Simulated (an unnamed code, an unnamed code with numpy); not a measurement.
# PbO (invented, zincblende type): band edges, effective masses and transport, part 3 of 3

Aim: where do the bands of PbO (invented, zincblende type) have their extrema, how heavy are electrons and holes, and what Seebeck coefficient follows?

unnamed code; DFT PBE, scalar-relativistic, plane waves, PAW; PAW set soft_1.

So far, gap on the ground-state mesh (eV): step 3 (rough relaxation) 0.526; step 4 (relaxing the structure) 0.526; step 5 (tight relaxation) 0.528; step 7 (effective masses) 0.528.

## (8) Transport from the interpolated bands

Boltzmann transport with one relaxation time: doping only moves the chemical potential, and τ drops out of the Seebeck and Hall coefficients.

This step: DFT PBE, scalar-relativistic, plane waves, PAW; PAW set soft_1 (unnamed code with numpy post-processing).

Numbers from this step:

```
hole density-of-states mass at 300 K     : 3.98 m_e, all valleys
electron density-of-states mass at 300 K : 0.823 m_e, all valleys; rough where light
gap used                                 : 0.5275 eV
```

Rigid bands, constant relaxation time; rows that the mesh does not resolve are left out; x, y and z agree. Transport, by row, the first 40 of 48 rows:

```
T (K)  doping (cm^-3, + holes)  mu - E_VBM (eV)  S x (uV/K)  sigma/tau x (1/(Ω m s))  kappa_e/tau x (W/(m K s))  S² sigma/tau x (W/(m K² s))  R_H, B along z (cm³/C)  Lorenz number (1e-8 V²/K²)  conductivity mass (m_e)  minority/majority carriers  mean S with tau ~ 1/DOS (uV/K)
  300                 -1.00e21           0.9269       -27.1                  5.89e19                    4.25e14                      4.33e10                -0.00621                        2.41                    0.478                    5.30e-17                           -13.3
  300                 -3.00e20           0.7138       -56.3                  1.94e19                    1.34e14                      6.15e10                 -0.0208                        2.31                    0.436                    6.80e-13                           -34.3
  300                 -1.00e20           0.6142      -106.9                  6.74e18                    4.30e13                      7.70e10                 -0.0622                        2.13                    0.418                    9.60e-11                           -72.8
  300                 -3.00e19           0.5535      -187.4                  2.06e18                    1.22e13                      7.25e10                  -0.208                        1.97                     0.41                     3.30e-9                            -145
  300                 -1.00e19            0.516      -274.1                  6.92e17                    3.94e12                      5.20e10                  -0.623                        1.89                    0.407                     4.30e-8                          -228.1
  300                 -3.00e18           0.4816      -374.9                  2.08e17                    1.17e12                      2.93e10                   -2.08                        1.87                    0.406                     5.40e-7                          -327.2
  300                 -1.00e18           0.4522      -468.7                  6.95e16                    3.87e11                      1.53e10                   -6.23                        1.86                    0.405                     5.00e-6                          -420.5
  300                 -1.00e17           0.3923      -666.2                  6.96e15                    4.07e10                       3.09e9                   -62.2                        1.95                    0.405                     5.10e-4                          -618.2
  300                  1.00e17           0.1964       865.6                  2.78e15                    2.06e10                       2.08e9                      54                        2.48                     1.02                     5.10e-4                           784.8
  300                  1.00e18           0.1368         670                  2.77e16                    1.55e11                      1.24e10                    5.44                        1.87                     1.02                     5.10e-6                           614.7
  300                  3.00e18           0.1083       575.5                  8.31e16                    4.65e11                      2.75e10                    1.81                        1.87                     1.02                     5.70e-7                           520.4
  300                  1.00e19           0.0769         472                  2.77e17                    1.55e12                      6.17e10                   0.544                        1.87                     1.02                     5.00e-8                           417.1
  300                  3.00e19           0.0476       378.3                  8.29e17                    4.67e12                      1.19e11                   0.181                        1.88                     1.02                     5.40e-9                           323.7
  300                  1.00e20           0.0134       277.8                  2.75e18                    1.57e13                      2.12e11                  0.0542                         1.9                     1.03                    4.30e-10                           224.1
  300                  3.00e20          -0.0234       191.8                  8.11e18                    4.78e13                      2.98e11                   0.018                        1.97                     1.04                    3.50e-11                           140.2
  300                  1.00e21          -0.0803       112.9                  2.57e19                    1.61e14                      3.27e11                 0.00525                        2.08                      1.1                    1.20e-12                            66.1
  600                 -1.00e21           0.9207       -53.4                  5.84e19                    8.13e14                      1.67e11                -0.00622                        2.32                    0.482                     1.10e-8                           -28.4
  600                 -3.00e20           0.7018      -105.8                  1.91e19                    2.43e14                      2.13e11                 -0.0208                        2.13                    0.443                     2.60e-6                           -70.3
  600                 -1.00e20           0.5894      -177.6                  6.58e18                    7.78e13                      2.07e11                 -0.0623                        1.97                    0.429                     6.90e-5                          -133.6
  600                 -3.00e19           0.5058        -271                  2.00e18                    2.36e13                      1.47e11                  -0.207                        1.96                    0.423                      0.0012                          -223.1
  600                 -1.00e19           0.4433      -356.8                  6.80e17                    1.05e13                      8.66e10                   -0.61                        2.58                    0.419                       0.012                            -312
  600                 -3.00e18           0.3842      -405.8                  2.35e17                    1.15e13                      3.87e10                   -1.69                        8.17                        -                        0.11                          -401.4
  600                 -1.00e18            0.349      -338.8                  1.33e17                    1.73e13                      1.53e10                   -2.59                        21.6                        -                        0.42                          -446.8
  600                 -1.00e17           0.3288      -217.8                  1.05e17                    2.13e13                       4.97e9                   -2.67                        33.9                        -                        0.91                          -461.6
  600                  1.00e17           0.3241      -179.5                  1.01e17                    2.21e13                       3.24e9                   -2.59                        36.7                        -                        0.91                          -462.7
  600                  1.00e18            0.304        21.9                  9.13e16                    2.42e13                     43800000                   -1.78                        44.1                        -                        0.42                            -451
  600                  3.00e18           0.2693       358.8                  1.08e17                    2.07e13                      1.40e10                  0.0274                        31.8                        -                        0.11                          -321.1
  600                  1.00e19           0.2122       522.1                  2.59e17                    1.07e13                      7.06e10                   0.429                        6.92                      1.1                       0.012                             183
  600                  3.00e19           0.1555       465.5                  7.46e17                    1.02e13                      1.62e11                   0.169                        2.28                     1.14                      0.0014                           368.7
  600                  1.00e20           0.0914       367.3                  2.46e18                    2.53e13                      3.32e11                  0.0517                        1.71                     1.14                     1.20e-4                           311.4
  600                  3.00e20           0.0293       275.8                  7.30e18                    7.32e13                      5.55e11                  0.0171                        1.67                     1.16                     1.20e-5                           225.8
  600                  1.00e21          -0.0502       180.6                  2.34e19                    2.39e14                      7.62e11                 0.00498                         1.7                     1.21                     7.70e-7                           139.6
  900                 -1.00e21           0.9102       -78.4                  5.77e19                    1.15e15                      3.55e11                -0.00623                        2.22                    0.488                     9.50e-6                           -44.5
  900                 -3.00e20           0.6803      -145.2                  1.87e19                    3.44e14                      3.94e11                 -0.0208                        2.05                    0.453                     6.10e-4                          -102.3
  900                 -1.00e20           0.5501      -221.6                  6.48e18                    1.33e14                      3.18e11                 -0.0613                        2.28                    0.439                      0.0098                          -176.3
  900                 -3.00e19           0.4485      -277.7                  2.26e18                    1.11e14                      1.74e11                   -0.17                        5.44                        -                        0.11                          -260.2
  900                 -1.00e19           0.3934      -240.2                  1.30e18                    1.54e14                      7.48e10                  -0.261                        13.2                        -                        0.43                          -305.8
  900                 -3.00e18           0.3698      -182.6                  1.07e18                    1.79e14                      3.57e10                  -0.276                        18.6                        -                        0.77                          -320.5
  900                 -1.00e18            0.363      -159.4                  1.02e18                    1.86e14                      2.60e10                  -0.274                        20.2                        -                        0.92                          -323.8
  900                 -1.00e17           0.3598      -148.1                  1.00e18                    1.89e14                      2.20e10                  -0.272                          21                        -                        0.99                            -325
```

Mean of the diagonal. Table of Seebeck coefficient by p-type doping:

```
p-type doping (cm^-3)  300 K (μV/K)  600 K (μV/K)  900 K (μV/K)
               1.0e17           866          -180          -146
               1.0e18           670          21.9          -133
               3.0e18           576           359          -105
               1.0e19           472           522           6.2
               3.0e19           378           466           254
               1.0e20           278           367           376
               3.0e20           192           276           315
               1.0e21           113           181           219
```

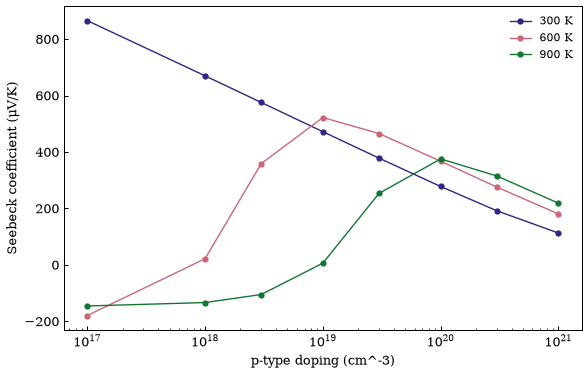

Seebeck coefficient, plotted against p-type doping.

The density of states has structure finer than the step of the table below, so its rows give means over 0.25 eV, whole bins alone (the curve runs from -1.5 to 2.02 eV). Peaks (eV: height): -0.180: 1.77.

Density of states against energy, zero at the valence-band maximum; means over each step:

```
energy (eV)  density of states (states/eV/cell)
      -1.25                               0.922
      -1.00                                1.00
      -0.75                                1.10
      -0.50                                1.22
      -0.25                                1.44
       0.00                               0.314
       0.25                                   0
       0.50                              0.0193
       0.75                               0.124
       1.00                               0.211
       1.25                               0.298
       1.50                               0.398
       1.75                               0.518
```

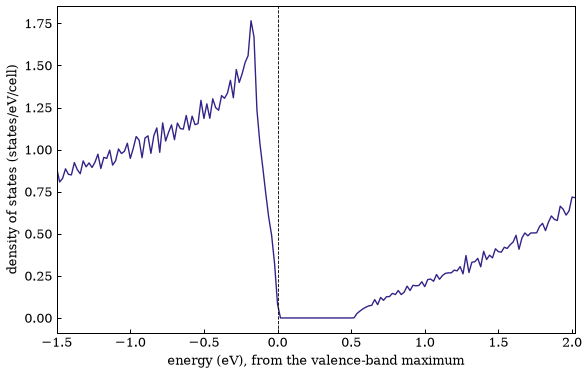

Density of states, plotted against energy.

The hot, lightly doped rows show conduction by both carriers. Its onset is set by the gap, which a semilocal level does not get right.

Settings: bands on 16×16×16 points, 940 star functions (5 a point), sums on 99×99×99; no shift of the gap.

The thermal density-of-states mass of electrons, 0.82 mₑ, agrees with 0.81 mₑ from the curvature and the valley count.

## (9) Outcome

* gap: 0.527 eV, indirect
* valence-band maximum: W
* conduction-band minimum: X
* electron masses (mₑ): 0.39, 0.391, 0.391
* electron valleys: 3
* hole masses (mₑ): 0.728, 0.728, 2.94
* hole valleys: 6
* Seebeck coefficient at 300 K, n-type 1e19 cm⁻³ (x, y, z): -274, -274, -274 µV/K
* Seebeck coefficient at 300 K, p-type 1e19 cm⁻³ (x, y, z): 472, 472, 472 µV/K

What this shows: PbO (invented, zincblende type) has an indirect gap of 0.53 eV at this level, from W to X, with conductivity masses of 0.39 mₑ (from the curvature) for electrons and 0.97 mₑ for holes. The conduction valley is nearly isotropic. At 1e20 cm⁻³ and 300 K the power factor over τ is larger for holes, by a factor of 2.8; equal relaxation times are assumed, which favours heavy bands. At low doping and high temperature, carriers excited across this gap cut the Seebeck coefficient and raise the Lorenz number. Between 1e17 and 1e18 cm⁻³ the Seebeck coefficient of holes falls by 196 µV/K, the (k/e) ln 10 = 198 µV/K a decade of a non-degenerate gas. Semilocal functionals usually give gaps that are too small, and light masses that are too light along with them. Spin–orbit coupling is left out, which can shift and split bands of the heavier elements. The structure was built on a prototype and is not known to exist; its stability against other structures was not tested.

Wall times in the study that this comes from, which may hold more runs than are used here (unnamed code, PBE, PbO, 2 atoms, cutoff 420 eV), all on 4 threads of Arm Neoverse V2, shared host:

| run | k-mesh | dense mesh | runs | wall time |
| --- | --- | --- | --- | --- |
| SCF | 6×6×6 | – | 1 | 0.33 s |
| cell relaxation | 8×8×8 | – | 1 | 4 s |
| cell relaxation | 12×12×12 | – | 2 | 2.4 to 4.2 s each |
| SCF, dense-mesh levels and bands, from a saved state | 12×12×12 | 16×16×16 | 1 | 2.9 s |
| SCF and states at listed k-points, from a saved state | 12×12×12 | – | 1 | 2.5 s |

Each time is that of one step. Some steps read the files of earlier runs, which need not all be listed here.

[Launcher and loader lines and one remark on files are left out of these logs.]

[Logs are printed without paths, hosts, clocks, repeated set-up lines and the standing remarks that a program may print on its own settings, such as how far it seeks lower states.]

[Hosts, paths, dates, database ids (printed as entryN), source tags and the programs' standing remarks are cut or masked in the printed files.]
